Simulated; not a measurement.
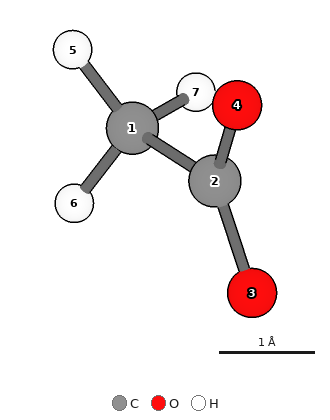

Figure 1. The structure (ball-and-stick view, seen at a tilt; atoms are numbered from 1 in the order of the input). Bond lengths as drawn: C–C 1.55 Å, C–H 1.09 to 1.10 Å and C–O 1.25 Å.

C$_{2}$H$_{3}$O$_{2}$ (charge −1): single-point calculation

- system: C$_{2}$H$_{3}$O$_{2}$, charge −1
- method: B3LYP/aug-cc-pVDZ, RKS

The geometry comes from this level: PBE0-D4/def2-TZVPD.

Input
```yaml
basis:
  gaussian: {orbitals: aug-cc-pVDZ}
crystal:
  periodic: [false, false, false]
  atoms:
    - {symbol: C, position_ang: [-0.330920, 0.543710, -0.162520]}
    - {symbol: C, position_ang: [0.477780, -0.726730, 0.207010]}
    - {symbol: O, position_ang: [0.854490, -0.795460, 1.396380]}
    - {symbol: O, position_ang: [0.642140, -1.552770, -0.715750]}
    - {symbol: H, position_ang: [-0.276320, 0.751400, -1.234250]}
    - {symbol: H, position_ang: [0.014860, 1.407290, 0.412090]}
    - {symbol: H, position_ang: [-1.382010, 0.372570, 0.097040]}
total_charge: -1
hamiltonian: {xc: {name: B3LYP}}
accuracy: high
output: {orbitals: {seedname: orbitals}}
```

Run on 1 thread of Arm Neoverse V1, 24 GiB of memory available, shared host.

Launch command:
```bash
dft run input.yaml --threads 1 --pin off --max-ram 3480MiB --events-out events.jsonl --progress --plain --runs-dir runs
```

What the program printed
```
Functional definition: B3LYP
  name "B3LYP"
  parameter a0 = 0.2
  parameter ax = 0.72
  parameter ac = 0.81
  exchange = (1 - a0 - ax)*slater_x + ax*b88_x + a0*exact_x
  correlation = (1 - ac)*vwn_rpa_c + ac*lyp_c
2369 factors; integrals over basis functions are off by at most 3.2e-9 eV
mean field evaluation 1: about -6215.3534 eV, gradient 4.5e1 eV
mean field evaluation 2: about -6210.7895 eV, gradient 6.5e1 eV
mean field evaluation 4: about -6219.4821 eV, gradient 2.0e0 eV
mean field evaluation 8: about -6219.4872 eV, gradient 1.4e-1 eV
mean field evaluation 16: about -6219.4872 eV, gradient 1.2e-5 eV
mean field -6219.48720821 eV, -228.5619391819 hartree, gradient 2.6e-8 eV, S^2 0.000000; 0 other end points of the search recorded, 0 dependent functions left out
reference -6219.48724470 eV, -228.5619405230 hartree; 16, 16 occupied and 103, 103 virtual orbitals, 2369 factors
Total energy: -6219.48724470 eV, -228.5619405230 hartree
```

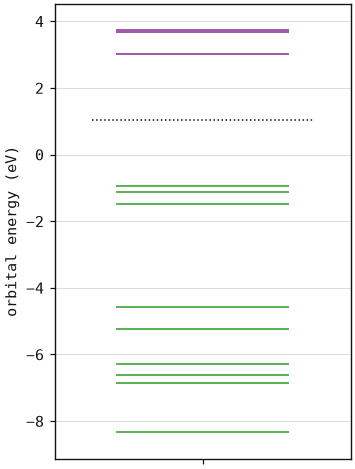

Figure 2. Orbital energies near the frontier; the dotted line parts filled from empty levels, and levels within 0.02 eV of each other stand side by side. Highest filled −0.94 eV, lowest empty 3.01 eV, 3.95 eV apart.

Key numbers

- outcome: converged
- total energy: −228.561941 hartree
- basis functions: 119
- SCF solution under orbital rotations: stable
- HOMO: −0.94 eV
- LUMO: 3.01 eV
- wall time: 11 s
- peak memory: 0.4 GiB
